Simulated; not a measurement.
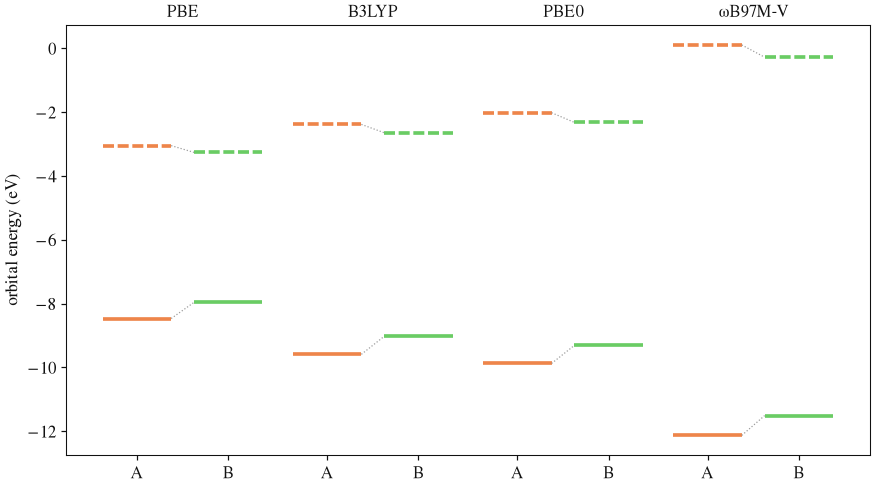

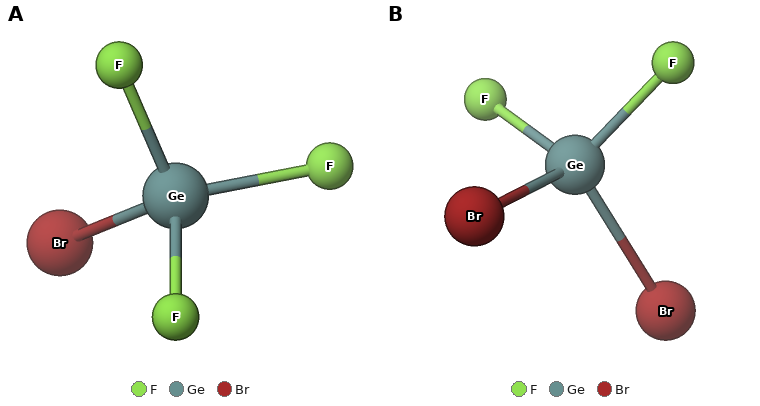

One change: A, GeBrF₃ (SMILES [F][Ge]([F])([F])[Br]), becomes B, GeBr₂F₂ (SMILES [F][Ge]([F])([Br])[Br]). F on Ge is replaced by Br. HOMO (solid) and LUMO (dashed) computed in def2-TZVPP at PBE0-D4/def2-TZVP geometries, both minima by their frequencies, gas phase. Empty levels above zero depend strongly on the basis.

**What does the change do to HOMO and LUMO?**

PBE: the HOMO rises by 0.51 eV, the LUMO falls by 0.21 eV, and the separation goes from 5.42 to 4.70 eV. B3LYP: the HOMO rises by 0.56 eV, the LUMO falls by 0.26 eV, and the separation goes from 7.21 to 6.38 eV. PBE0: the HOMO rises by 0.57 eV, the LUMO falls by 0.30 eV, and the separation goes from 7.86 to 6.99 eV. ωB97M-V: the HOMO rises by 0.62 eV, the LUMO falls by 0.38 eV, and the separation goes from 12.24 to 11.23 eV.

**Do the functionals agree on the effect?**

They agree on the direction for both levels; the HOMO shift lies between 0.51 and 0.62 eV and the LUMO shift between −0.38 and −0.21 eV, while the separations themselves differ by up to 6.8 eV between functionals.
